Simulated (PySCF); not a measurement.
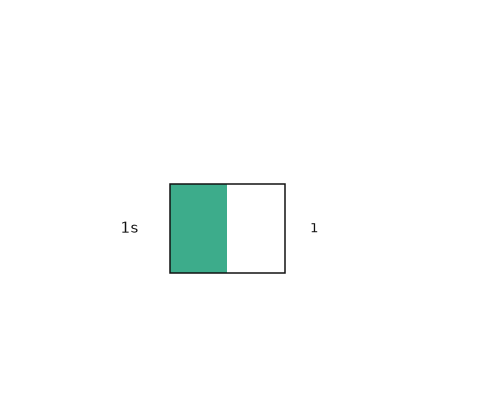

Fig. 1: The outer shells of the nominal configuration: a box for each of the 2l + 1 orbitals, shaded by the share of the shell that is filled, with the electron count at the right.

**Atomic calculation for Li²⁺**

- system: Li²⁺, configuration 1s1, multiplicity 2.
- method: unrestricted M06-L, STO-3G, non-relativistic, point nucleus (PySCF)

Input:
```python
from pyscf import gto, scf, dft, mp, cc
import basis_set_exchange as bse
mol = gto.M(atom="Li 0 0 0", charge=2, spin=1, symmetry="D2h",
            basis=gto.basis.parse(bse.get_basis("STO-3G", elements=["Li"], fmt="nwchem", header=False)))
mf = dft.UKS(mol, xc="M06L")
mf.irrep_nelec = {'Ag': (1, 0)}
mf.kernel()
```

The script is an equivalent of what the driver set up; the driver started from orbitals of its own, so the log can be shorter than this script's would be, and it computed the properties (radii, ⟨L²⟩, response) afterwards. It held the occupations shell by shell, which the script's counts by irreducible representation don't always enforce.

Launched within a batch (the task file carries these settings):
```bash
OMP_NUM_THREADS=1 python <driver script> TASK.json OUT
```

Log (extracts):
```
damping factor = 0
level_shift factor = 0
DIIS = <class 'pyscf.scf.diis.CDIIS'>
diis_start_cycle = 1
diis_space = 10
diis_damp = 0
SCF conv_tol = 1e-09
SCF conv_tol_grad = None
number electrons alpha = 1  beta = 0
XC functionals = M06L
    Y. Zhao and D. G. Truhlar.,  J. Chem. Phys. 125, 194101 (2006)
    Y. Zhao and D. G. Truhlar.,  J. Chem. Phys. 125, 194101 (2006)
    Y. Zhao and D. G. Truhlar.,  Theor. Chem. Acc. 120, 215 (2008)
cycle= 1 E= -4.41257616859721  delta_E= -1.79e-05  |g|= 9.23e-06  |ddm|= 0.00367
cycle= 2 E= -4.41257616862402  delta_E= -2.68e-11  |g|= 1.39e-08  |ddm|= 4.49e-06
converged SCF energy = -4.41257616862402  <S^2> = 0.75  2S+1 = 2
```

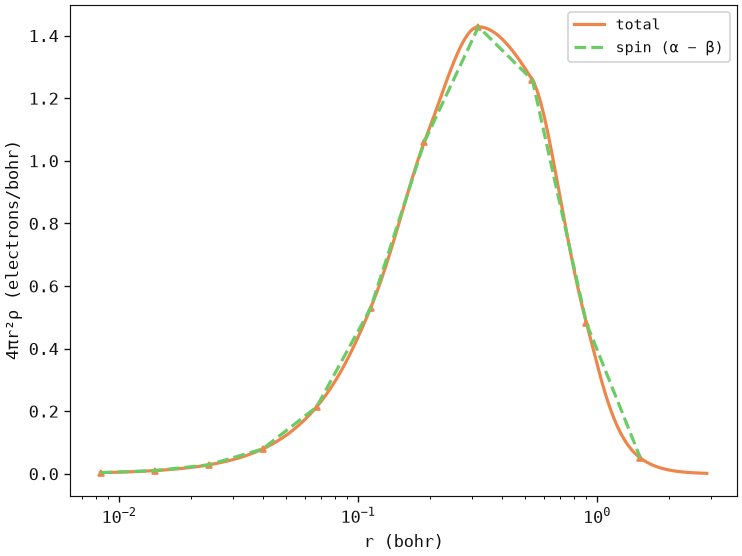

Fig. 2: Spherically averaged radial density 4πr²ρ of the mean field and its spin part; markers are the stored points, which are sparse, and the line is a monotone interpolation between them. The largest stored value is 1.43 electrons/bohr at r = 0.32 bohr. Root-mean-square radii of the shells: 1s 0.640 bohr.

Outcome:

- outcome: converged
- total energy: −4.412576 hartree
- kinetic energy: 3.621083 hartree
- ⟨S²⟩: 0.750
- SCF iterations: 2
- hardware: 1 thread of Arm Neoverse N1, 40 GiB of memory available, shared host

What is odd here:

This input holds a deliberate oddity: minimal basis. The program ran to the end. Its numbers are those of this setting; this run alone doesn't show how far the oddity moves them.

Timing: the PySCF run behind this took 0.03 s on one thread of Arm Neoverse N1. The machine was shared with other jobs, which can slow a run. Work shared with other runs, such as the integrals, isn't counted.
